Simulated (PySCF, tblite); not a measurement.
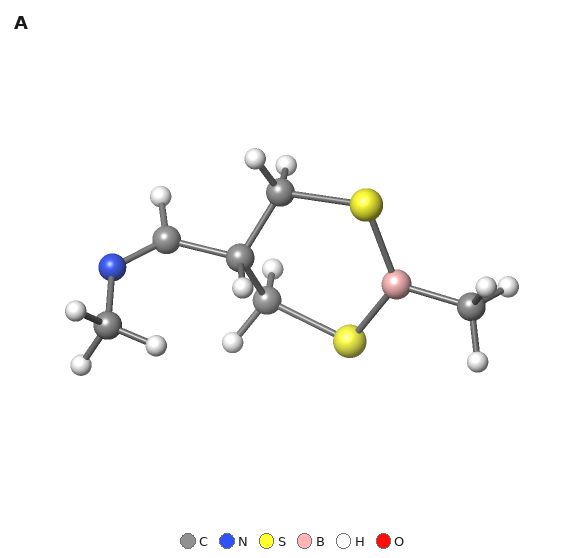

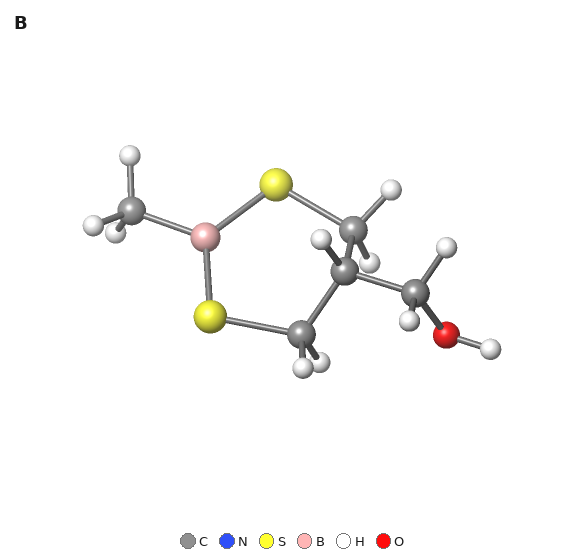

Two related species, optimised with GFN2-xTB; properties computed with PySCF 2.14.0. Both: charge 0, singlet.

Question. What are A and B?

Answer. A is C6H12BNS2 (C/N=C\C1CSB(C)SC1), B is C5H11BOS2 (CB1SCC(CO)CS1).

Compare them. With PBE0/pcSseg-1: dipole moment (D), HOMO–LUMO gap (eV), HOMO energy (Kohn–Sham orbital) (eV), shielding of B (ppm), Hirshfeld charge of B (e), IAO charge of B (e). With GFN2-xTB: mean B–C length (Å), mean B–S length (Å).

```json
{"quantity": "dipole moment (D)", "A": "0.68", "B": "3.90"}
{"quantity": "HOMO–LUMO gap (eV)", "A": "6.55", "B": "6.59"}
{"quantity": "HOMO energy (Kohn–Sham orbital) (eV)", "A": "−7.00", "B": "−6.71"}
{"quantity": "shielding of B (ppm)", "A": "40.3", "B": "40.6"}
{"quantity": "Hirshfeld charge of B (e)", "A": "0.08", "B": "0.07"}
{"quantity": "IAO charge of B (e)", "A": "−0.09", "B": "−0.09"}
{"quantity": "mean B–C length (Å)", "A": "1.584", "B": "1.585"}
{"quantity": "mean B–S length (Å)", "A": "1.790", "B": "1.789"}
```

Each is one conformer, and GFN2-xTB frequency runs at these geometries show minima.

The geometry is semi-empirical. Around B such bond lengths and angles can be off by a tenth of an ångström or more and by several degrees, and values that hang on the shape move with them.

Wall-clock times with 20 to 22 atoms in the input: PBE0/pcSseg-1 NMR shielding in PySCF (2 runs), 81 s to 2.2 min each. They ran on one thread of Arm Neoverse N1. The hosts were shared, so the times are rough.
